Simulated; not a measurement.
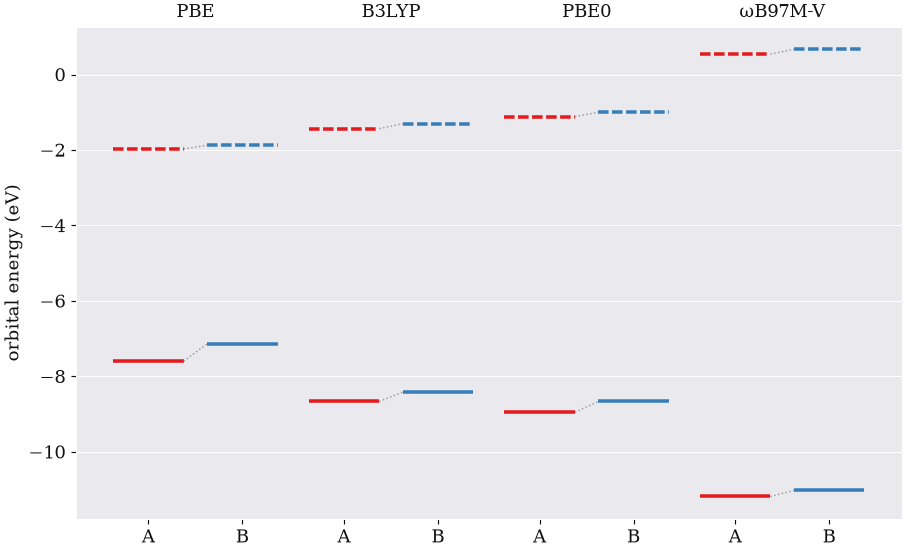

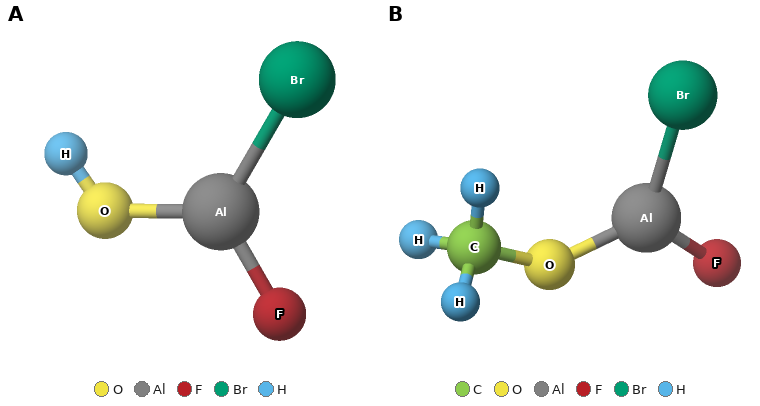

One change: A, AlHOBrF (SMILES [OH][Al]([F])[Br]), becomes B, CH₃AlBrFO (SMILES C[O][Al]([F])[Br]). H on O is replaced by CH₃. HOMO (solid) and LUMO (dashed) computed in def2-TZVPP at PBE0-D4/def2-TZVP geometries, both minima by their frequencies, gas phase. Empty levels above zero depend strongly on the basis.

### What does the change do to HOMO and LUMO?

PBE: the HOMO rises by 0.46 eV, the LUMO rises by 0.10 eV, and the separation goes from 5.63 to 5.27 eV. B3LYP: the HOMO rises by 0.25 eV, the LUMO rises by 0.13 eV, and the separation goes from 7.23 to 7.12 eV. PBE0: the HOMO rises by 0.29 eV, the LUMO rises by 0.11 eV, and the separation goes from 7.84 to 7.66 eV. ωB97M-V: the HOMO rises by 0.16 eV, the LUMO rises by 0.13 eV, and the separation goes from 11.73 to 11.69 eV.

### Do the functionals agree on the effect?

They agree on the direction for both levels; the HOMO shift lies between 0.16 and 0.46 eV and the LUMO shift between 0.10 and 0.13 eV, while the separations themselves differ by up to 6.4 eV between functionals.

Caveats: one conformer of each flexible molecule.
